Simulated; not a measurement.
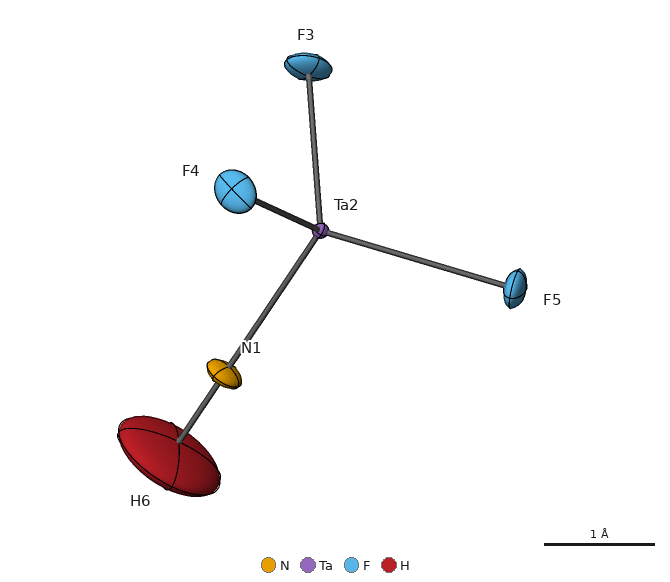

Displacement ellipsoids at the 50 % level, enlarged 1.5 times, from the internal vibrations of the free molecule (harmonic, no overall translation or rotation; no half-axis is drawn under 0.075 Å). Charge 0, singlet. Vibrations computed with RKS PBE0-D4/def2-TZVP, core potentials on Ta. Temperature: 400 K.

### Which atom has the largest mean-square displacement?

H6, with U_eq = 0.0371 Å².

### Does H6 move more along its bond or across it?

Across it: the root-mean-square amplitude is 0.076 Å along the bond and up to 0.230 Å across, since bending and torsion are softer than stretching.

List U_eq and the three principal root-mean-square amplitudes for each kind of atom.

```json
{"atom": "N1", "U_eq (Å²)": "0.0046", "rms amplitudes (Å)": "0.038, 0.078, 0.078"}
{"atom": "Ta2", "U_eq (Å²)": "0.00023", "rms amplitudes (Å)": "0.015, 0.015, 0.015"}
{"atom": "F3, F4, F5", "U_eq (Å²)": "0.0059", "rms amplitudes (Å)": "0.042, 0.076, 0.100"}
{"atom": "H6", "U_eq (Å²)": "0.0371", "rms amplitudes (Å)": "0.076, 0.230, 0.230"}
```

Time and hardware: a run of the PBE0-D4/def2-TZVP vibrational analysis behind this (6 atoms in its input) took 55 s of wall time on 4 threads of Arm Neoverse V1. The command was `dft run in.yaml --threads 4 --pin off --events-out ev --progress --plain --max-ram 10444MiB`. The host was shared, and the program was a development build.
